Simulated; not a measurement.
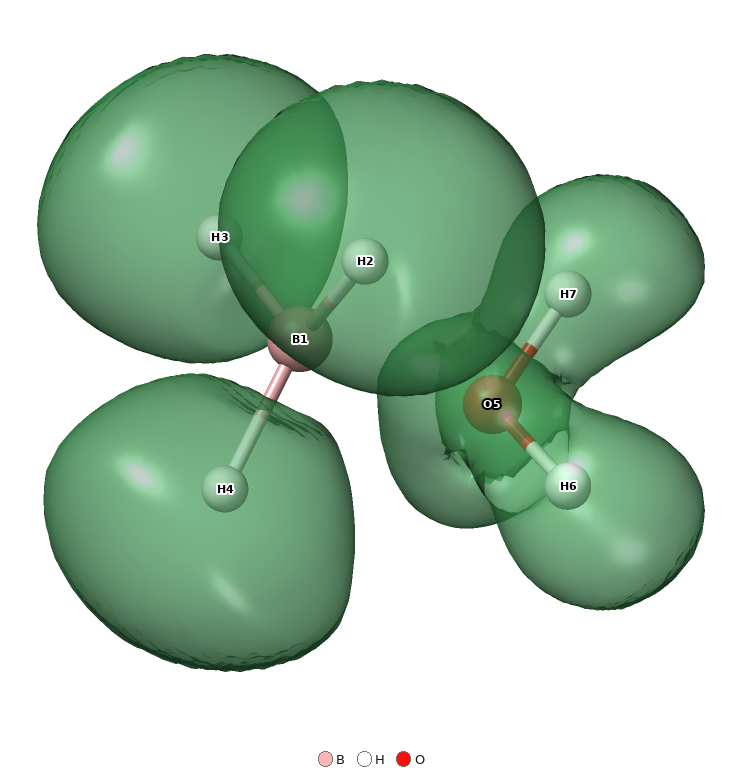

Figure 1: BH3···H2O. Isosurface of the electron localisation function at 0.75 (green), seen at a tilt. Core shells and regions of very low density are left out.

The calculation used an electronic-structure code, RKS B3LYP-D4/def2-SVP.

Input file:

```
crystal:
  periodic: [false, false, false]
  atoms:
    - { symbol: B, position_ang: [0.034138, 0.322405, -0.030326] }
    - { symbol: H, position_ang: [-0.073739, 0.34369, 1.163604] }
    - { symbol: H, position_ang: [1.113131, 0.505285, -0.529686] }
    - { symbol: H, position_ang: [-0.955878, 0.237211, -0.709489] }
    - { symbol: O, position_ang: [0.179886, -2.177059, 0.654467] }
    - { symbol: H, position_ang: [-0.732805, -2.412551, 0.430979] }
    - { symbol: H, position_ang: [0.069667, -1.50648, 1.369652] }
basis:
  gaussian: { orbitals: def2-SVP }
hamiltonian:
  xc: b3lyp
  dispersion: d4
relax:
  f_tol: 0.03
  max_steps: 50
output:
  orbitals: {}
```

Command:

```sh
dft run input.yaml --threads 1 --pin off --max-ram 2048MiB --backend cpu --events-out ev --progress --plain --runs-dir out
```

The fields are those of the run's last geometry, not of the input's.

Where are the electrons localised?

Answer. At this value the surface marks out three regions around hydrogen nuclei and one joined region spread over several atoms (H, O), in which their bonds and any lone pairs are merged.

Values along some short contacts:
B1···O5 (1.70 Å): the ELF peaks at about 0.90 between the atoms. O–H (0.97 Å): the ELF climbs to about 1 towards the hydrogen, as it does in any bond to H (an ordinary covalent bond to hydrogen).

Cost: the B3LYP-D4/def2-SVP relaxation behind this (7 atoms in its input) needed 3.7 s of wall time on one thread of AMD EPYC 9R45 (Zen 5), with a peak memory of 0.12 GiB. The host was shared with other jobs. The program was a development build.
